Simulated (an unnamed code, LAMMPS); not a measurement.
# Hybrid functionals on glassy 57SiO2-27Al2O3-16BaO (mol %) (149 atoms), part 3 of 3

Wanted: a ladder of functionals for glassy 57SiO2-27Al2O3-16BaO (mol %) (149 atoms) at one geometry.

unnamed code; Kohn-Sham DFT, PBE, PAW (set soft_2), plane waves.

The cell: 25 Si, 24 Al, 7 Ba and 93 O. The quench rate of 25 K/ps far exceeds what a furnace or splat quench reaches. The network of bonds at the start is that of the classical potential that made the cell. The Brillouin zone is sampled at Γ only, in a cell whose shortest periodic width is 12 Å. No spin–orbit coupling is included.

So far. Step 6 (Functional LDA): Forces differ from the reference by 142 meV/Å r.m.s., 11 % of their size; the pressure by -9.0 GPa and the gap by -0.13 eV. Step 7 (Functional PBEsol): Forces differ from the reference by 40 meV/Å r.m.s., 3.0 % of their size; the pressure by -3.9 GPa and the gap by -0.092 eV.

## Step 9: What the reference run shows

With the settings judged, the reference run is read for its physics.

Neighbours are counted within 2.02 Å (O-Si), 2.27 Å (O-Al), 3.48 Å (O-Ba).

Length of the force by element and coordination:

| element | coordination | atoms | mean length of the force (eV/Å) | spread | least | most |
| --- | --- | --- | --- | --- | --- | --- |
| Al | all | 24 | 2.01 | 0.766 | 0.772 | 4.03 |
| Al | 4 | 14 | 2.25 | 0.726 | 1.39 | 4.03 |
| Al | 5 | 9 | 1.76 | 0.652 | 0.973 | 2.89 |
| Al | 6 | 1 | 0.772 | 0 | 0.772 | 0.772 |
| Ba | all | 7 | 0.813 | 0.355 | 0.520 | 1.49 |
| Ba | 8 | 1 | 0.520 | 0 | 0.520 | 0.520 |
| Ba | 9 | 1 | 1.17 | 0 | 1.17 | 1.17 |
| Ba | 10 | 3 | 0.638 | 0.152 | 0.530 | 0.852 |
| Ba | 11 | 2 | 1.04 | 0.446 | 0.596 | 1.49 |
| O | all | 93 | 1.91 | 1.00 | 0.177 | 4.99 |
| O | 2 | 25 | 1.74 | 0.756 | 0.619 | 3.57 |
| O | 3 | 47 | 2.06 | 1.06 | 0.177 | 4.99 |
| O | 4 | 20 | 1.83 | 1.06 | 0.383 | 4.48 |
| O | 5 | 1 | 0.653 | 0 | 0.653 | 0.653 |
| Si | all | 25 | 2.81 | 1.27 | 0.606 | 4.92 |

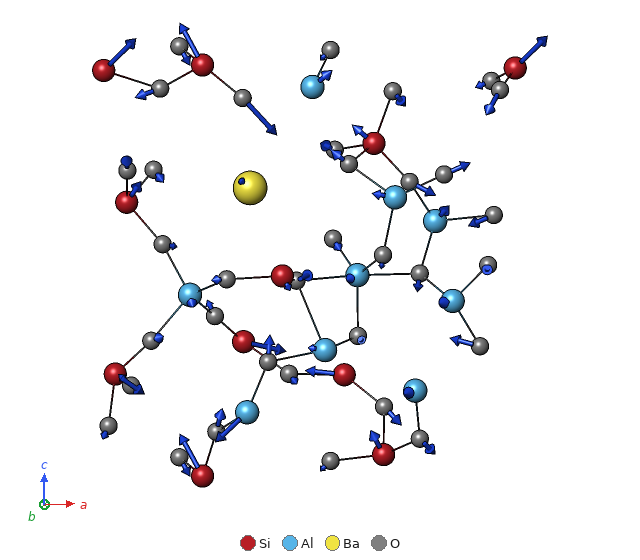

Forces as arrows; the longest in the cell is 4.99 eV/Å. Drawn is a slice 4 Å thick, seen along the normal of the ac plane.

Löwdin charges by element and coordination (they lack the spilled electrons, 0.063 e an atom on average):

| element | coordination | atoms | mean charge (e) | spread | least | most |
| --- | --- | --- | --- | --- | --- | --- |
| Al | all | 24 | 1.31 | 0.0403 | 1.22 | 1.39 |
| Al | 4 | 14 | 1.31 | 0.0481 | 1.22 | 1.39 |
| Al | 5 | 9 | 1.31 | 0.0269 | 1.26 | 1.34 |
| Al | 6 | 1 | 1.30 | 0 | 1.30 | 1.30 |
| Ba | all | 7 | 1.92 | 0.0301 | 1.88 | 1.97 |
| Ba | 8 | 1 | 1.90 | 0 | 1.90 | 1.90 |
| Ba | 9 | 1 | 1.97 | 0 | 1.97 | 1.97 |
| Ba | 10 | 3 | 1.90 | 0.021 | 1.88 | 1.93 |
| Ba | 11 | 2 | 1.92 | 0.0201 | 1.90 | 1.94 |
| O | all | 93 | -0.840 | 0.0505 | -0.993 | -0.742 |
| O | 2 | 25 | -0.813 | 0.0384 | -0.897 | -0.762 |
| O | 3 | 47 | -0.846 | 0.052 | -0.993 | -0.761 |
| O | 4 | 20 | -0.854 | 0.0481 | -0.971 | -0.742 |
| O | 5 | 1 | -0.895 | 0 | -0.895 | -0.895 |
| Si | all | 25 | 1.71 | 0.039 | 1.60 | 1.79 |

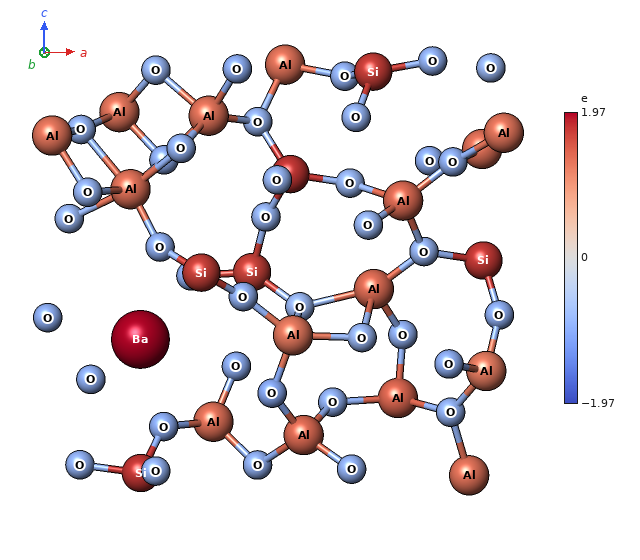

Atoms coloured by Löwdin charge. Drawn is a slice 4 Å thick, seen along the normal of the ac plane. Bonds to atoms that aren't drawn are left out.

States in the cell by windows of 1 eV, zero at the Fermi level; the larger projections on atomic orbitals stand beside the total:

```
from (eV)  to (eV)  total   O p  Si p   O s  Ba p
      -18      -17   46.9   0.5   4.0  37.2   0.1
      -17      -16   17.7   0.2   0.9  14.3   0.0
      -16      -13    0.0   0.0   0.0   0.0   0.0
      -13      -12    6.6   0.2   0.0   0.1   6.3
      -12      -11   35.2   1.7   0.3   0.4  32.3
      -11      -10    2.4   1.4   0.1   0.1   0.3
      -10       -9   12.4   8.3   0.7   0.6   0.1
       -9       -8   16.7  11.5   1.0   0.8   0.1
       -8       -7   30.9  22.7   2.6   1.0   0.1
       -7       -6   49.1  37.4   5.0   1.0   0.2
       -6       -5   59.4  46.8   4.7   1.7   0.2
       -5       -4   77.3  64.8   3.6   2.4   0.4
       -4       -3   93.5  83.6   2.3   1.7   0.5
       -3       -2   94.0  87.5   1.3   1.0   0.3
       -2       -1   86.2  81.9   0.9   0.6   0.2
       -1        0   35.2  33.7   0.3   0.2   0.0
        0        1    1.3   1.3   0.0   0.0   0.0
        1        3    0.0   0.0   0.0   0.0   0.0
        3        4    2.0   0.1   0.1   0.5   0.0
        4        5   16.7   1.2   1.2   1.2   0.0
```

The curve was stored every 0.10 eV, coarse against its broadening of 0.08 eV, so these counts are rough.

With fixed occupations the program's Fermi level is the highest filled level; weight inside the gap is the broadening of levels at its edges.

Between -26 and -18 eV lie 124 more states.

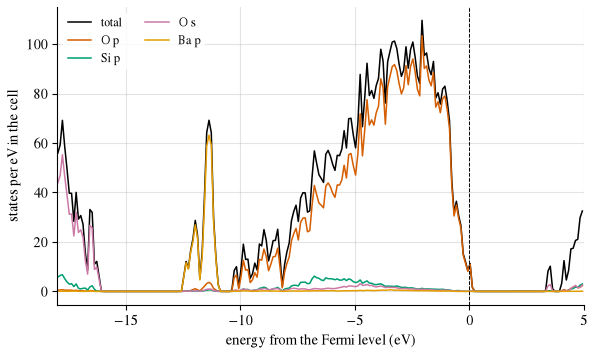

Total and projected density of states, with the broadening of the input.

The levels nearest the highest filled one (over half full), pooled over k-points and spins:

```csv
level less the highest filled one (eV),occupation
-0.553,2
-0.453,2
-0.417,2
-0.337,2
-0.2,2
0,2
3.49,0
4.13,0
4.39,0
4.50,0
4.62,0
4.70,0
```

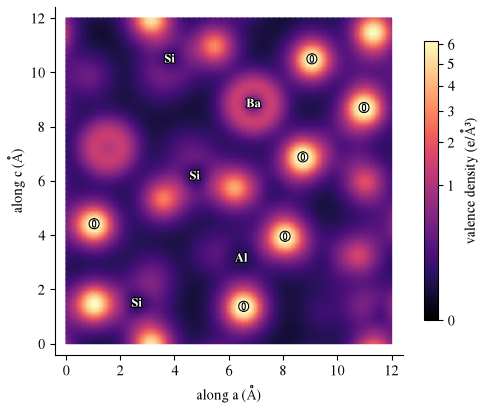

Valence density in the ac plane at fractional y = 0.240, with atoms of Si and Al and Ba and O within 0.2 Å of it. It is the smooth field of the valence electrons, not physical close to the nuclei. The map starts off the cell's origin, so that atoms lie inside it. The colour scale is stretched toward low values.

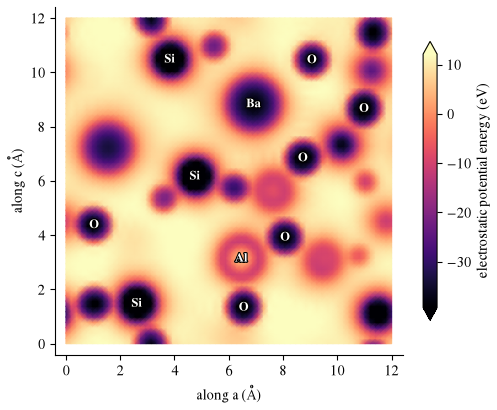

Electrostatic potential energy in the ac plane at fractional y = 0.240, with atoms of Si and Al and Ba and O within 0.2 Å of it. With pseudopotentials it is smooth inside the atoms' cores, unlike the true potential. The map starts off the cell's origin, so that atoms lie inside it.

Mean Löwdin charges: Al +1.31, Ba +1.92, O -0.84, Si +1.71 e (they miss 1.2 % of the electrons, so they add up to more than the cell's charge).

## Step 10: Local order

Bonds and neighbours are counted at the geometry of the runs.

Density 3.64 g/cm³, 11.62 Å³ an atom.

g(r), total and by pair (bins of 0.2 Å):

| r (Å) | total | O-O | O-Si | O-Al | O-Ba | Si-Si | Si-Al |
| --- | --- | --- | --- | --- | --- | --- | --- |
| 1.50 | 1.02 | 0.00 | 4.88 | 0.00 | 0.00 | 0.00 | 0.00 |
| 1.70 | 2.39 | 0.00 | 6.49 | 5.12 | 0.00 | 0.00 | 0.00 |
| 1.90 | 0.79 | 0.00 | 0.00 | 3.92 | 0.00 | 0.00 | 0.00 |
| 2.10 | 0.19 | 0.00 | 0.00 | 0.95 | 0.00 | 0.00 | 0.00 |
| 2.30 | 0.13 | 0.06 | 0.23 | 0.29 | 0.00 | 0.00 | 0.00 |
| 2.50 | 0.89 | 2.17 | 0.00 | 0.05 | 0.34 | 0.00 | 0.17 |
| 2.70 | 1.66 | 3.45 | 0.04 | 0.43 | 2.48 | 0.00 | 0.61 |
| 2.90 | 1.10 | 1.66 | 0.39 | 0.47 | 2.27 | 0.50 | 1.20 |
| 3.10 | 1.22 | 1.13 | 0.45 | 0.54 | 2.11 | 3.65 | 3.34 |
| 3.30 | 0.94 | 0.68 | 1.00 | 0.96 | 1.08 | 1.26 | 1.58 |
| 3.50 | 0.88 | 0.52 | 0.94 | 1.30 | 0.60 | 0.38 | 1.03 |
| 3.70 | 0.98 | 0.67 | 1.58 | 1.09 | 0.54 | 0.49 | 0.42 |
| 3.90 | 1.10 | 0.64 | 1.48 | 1.46 | 1.12 | 1.44 | 1.35 |
| 4.10 | 1.15 | 0.56 | 1.99 | 1.79 | 0.63 | 1.05 | 0.75 |
| 4.30 | 1.08 | 0.72 | 1.29 | 1.57 | 0.91 | 0.83 | 1.05 |
| 4.50 | 0.92 | 0.93 | 0.70 | 1.19 | 0.78 | 0.97 | 1.14 |
| 4.70 | 0.97 | 1.33 | 0.65 | 0.69 | 1.24 | 1.10 | 0.73 |
| 4.90 | 0.96 | 1.38 | 0.53 | 0.70 | 1.23 | 1.01 | 0.62 |
| 5.10 | 1.08 | 1.54 | 0.83 | 0.64 | 1.35 | 0.93 | 0.48 |
| 5.30 | 0.96 | 1.17 | 0.81 | 0.65 | 1.01 | 1.25 | 1.27 |
| 5.50 | 0.93 | 1.02 | 0.84 | 0.80 | 0.81 | 0.95 | 1.02 |
| 5.70 | 1.01 | 0.93 | 1.18 | 0.92 | 0.88 | 0.48 | 1.48 |
| 5.90 | 0.97 | 0.74 | 1.17 | 1.12 | 0.97 | 1.08 | 1.15 |

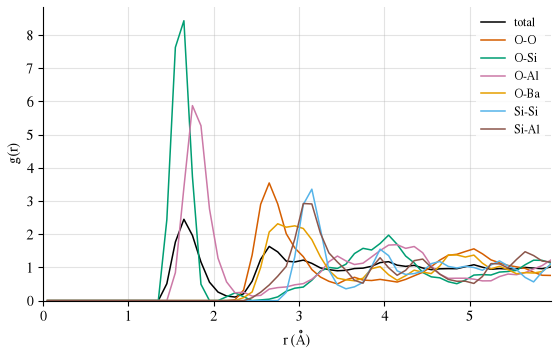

Pair distribution functions, lightly smoothed.

Bonds by pair of elements; cutoffs follow the first minimum of g(r), held within bounds set by covalent radii, and pairs that aren't listed don't count as bonded:

```csv
pair A-B,cutoff (Å),bonds,mean length (Å),spread (Å),shortest (Å),B about A,A about B
O-Si,2.02,100,1.62,0.061,1.51,1.07,4
O-Al,2.27,107,1.83,0.127,1.60,1.15,4.46
O-Ba,3.48,69,2.97,0.234,2.43,0.742,9.86
```

How many atoms have how many bonded neighbours:

```
element  mean   2   3   4  5  6  8  9  10  11
     Al  4.46   0   0  14  9  1  0  0   0   0
     Ba  9.86   0   0   0  0  0  1  1   3   2
      O  2.97  25  47  20  1  0  0  0   0   0
     Si     4   0   0  25  0  0  0  0   0   0
```

Oxygen atoms by the number of network formers (Si, P, Ge, B, Al, As, Ga) bound to them:

```csv
network formers bound to O,O atoms,per cent
0,0,0
1,4,4.3
2,66,71
3,21,22.6
4,2,2.2
```

Network units: each former by its oxygen neighbours and how many of them bridge to another former:

```csv
former,O neighbours,bridging O,atoms
Si,4,3,4
Si,4,4,21
Al,4,4,14
Al,5,5,9
Al,6,6,1
```

Rings of the network by King's shortest-path rule, up to 12 atoms, one path for each pair of neighbours; H, halogens, alkali and alkaline-earth atoms are left out, and the last column divides by all other atoms, bonded or not:

| ring size (atoms) | rings | per network atom |
| --- | --- | --- |
| 4 | 10 | 0.07 |
| 6 | 23 | 0.162 |
| 8 | 46 | 0.324 |
| 10 | 38 | 0.268 |
| 12 | 23 | 0.162 |

Counting bonds as in the table, 58 % of Al atoms have 4, 43 % of Ba atoms have 10, 51 % of O atoms have 3 and all Si atoms have 4 bonded neighbours. 71 % of the oxygens bridge two formers (Si and Al) and 4 % are non-bridging; 23 % join three; 2 % join four. The commonest Si unit has 4 oxygens, 4 of them shared with other formers (21 of 25 atoms). Rings of 8 atoms are the most common (33 % of those counted); sizes run from 4 to 12, where the search stops.

Local excerpt of 13 atoms (numbers count through the whole input) about O79, which has 4 bonded neighbours where the commonest count for O is 3; x, y, z are measured from there.

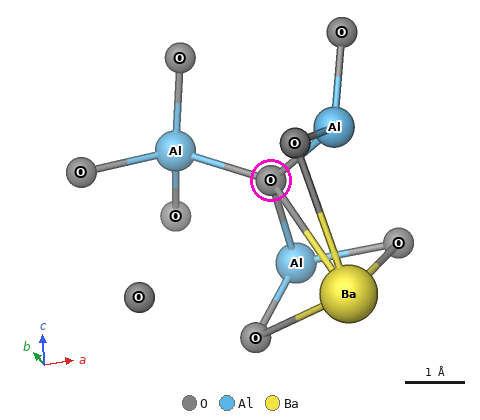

The atoms of the table, within 3.2 Å (arrows a, b, c point along x, y, z); some may hide others; the central atom is ringed.

```csv
atom,x,y,z,distance (Å),bonds,Löwdin charge (e),Fx,Fy,Fz (eV/Å)
O79,0.00,0.00,0.00,0.00,4,-0.84,-0.15,1.12,-0.57
Al48,0.88,-1.00,1.18,1.78,4,1.23,-1.78,-1.96,-0.52
Al36,0.53,0.50,-1.73,1.87,4,1.30,0.84,-0.88,1.63
Al42,-1.31,1.33,0.27,1.88,4,1.39,-0.89,-1.94,-0.07
O128,2.13,-0.30,-1.31,2.52,3,-0.85,-1.17,-0.34,-0.17
O135,-1.18,1.26,1.96,2.61,3,-0.85,2.05,2.02,1.37
O86,-0.52,-0.52,-2.61,2.71,3,-0.85,1.21,-0.98,-0.47
O59,-1.12,2.16,-1.21,2.72,2,-0.80,1.38,1.11,-1.41
O78,-0.21,-2.41,1.50,2.85,4,-0.88,1.47,0.50,-0.72
O69,1.28,-0.27,2.61,2.92,3,-0.89,0.95,0.98,0.97
Ba55,0.50,-2.91,-1.17,3.18,11,1.94,0.06,-0.85,-1.22
O124,-3.06,1.07,0.19,3.25,3,-0.86,0.55,-0.10,0.39
O85,-2.71,-1.11,-1.40,3.25,2,-0.86,1.01,-1.54,-0.11
```

The column of bonds counts only the pairs O-Si within 2.02 Å, O-Al within 2.27 Å, O-Ba within 3.48 Å; other neighbours, such as metal atoms beside each other in a compound, aren't counted, and periodic images can show an atom twice.

## Step 11: Summary of results

| Item | Value |
| --- | --- |
| free energy per atom | -828.0790 eV/atom |
| pressure | 9.436 GPa |
| r.m.s. force component | 1.326 eV/Å |
| gap (highest filled to lowest empty level) | 3.488 eV |
| wall time of the 5 DFT runs | 18 min |

What this shows: In order of size, the gap is 3.36 eV (LDA), 3.40 eV (PBEsol), 3.49 eV (PBE), 4.12 eV (r2SCAN) and 5.19 eV (HSE06). Among the changes of functional, dispersion, potentials or spin set against this reference, functional HSE06 moves the forces most, by 161 meV/Å r.m.s. (12 %). The gap changes by +1.70 eV with HSE06.

The highest filled and lowest empty levels differ by 3.49 eV (at Γ alone); a semilocal functional tends to put such gaps too low. In a disordered cell it changes from sample to sample, and tail or defect levels can set it. Counting bonds as in the table, 58 % of Al atoms have 4, 43 % of Ba atoms have 10, 51 % of O atoms have 3 and all Si atoms have 4 bonded neighbours. 71 % of the oxygens bridge two formers (Si and Al) and 4 % are non-bridging; 23 % join three; 2 % join four.

**Limits.** The force components of 1.3 eV/Å r.m.s. hold both thermal displacement and the mismatch between the potential that made the cell and DFT. The pressure of 9.4 GPa is that of one thermal frame, in which the classical model's bond lengths enter as well as the volume, without the kinetic term.

Measured cost of this study's runs, whether or not they are used above (Ba7Al24Si25O93, 149 atoms), on shared hosts:

| program | run | level | k-mesh | cutoff | hardware | wall time |
| --- | --- | --- | --- | --- | --- | --- |
| unnamed code | SCF and DOS | PBE | 1×1×1 | 420 eV | 4 threads of Arm Neoverse V1 | 58 s |
| unnamed code | SCF and DOS | HSE06 | 1×1×1 | 420 eV | 4 threads of Arm Neoverse V1 | 13 min |
| unnamed code | SCF and DOS | r2SCAN | 1×1×1 | 500 eV | 4 threads of Arm Neoverse V1 | 100 s |
| unnamed code | SCF and DOS | LDA | 1×1×1 | 420 eV | 4 threads of Arm Neoverse V1 | 52 s |
| unnamed code | SCF and DOS | PBEsol | 1×1×1 | 420 eV | 4 threads of Arm Neoverse V1 | 56 s |

[Logs are printed without paths, hosts, clocks, repeated set-up lines and the standing remarks that a program may print on its own settings, such as how far it seeks lower states.]

[Hosts, paths, dates, database ids (printed as entryN), source tags and the programs' standing remarks are cut or masked in the printed files.]
